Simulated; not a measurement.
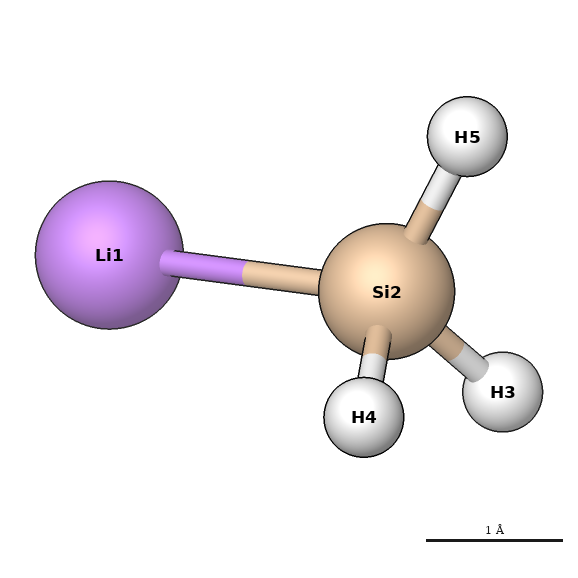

(Drawn from a calculation with the program.)

Numbered structure. Geometry: atoms displaced at random (about 0.13 Å) from a stationary point of GFN2-xTB.

Question: Describe the coordination of atom 2.

Answer: Si2 has 4 neighbours (Li1 at 2.58, H3 at 1.36, H4 at 1.43, H5 at 1.41 Å); the arrangement is tetrahedral.

Cost: the CCSD(T)/def2-TZVPP run behind this (5 atoms in its input) took 5.5 s of wall time on 4 threads (processor not recorded). The program was a development build.
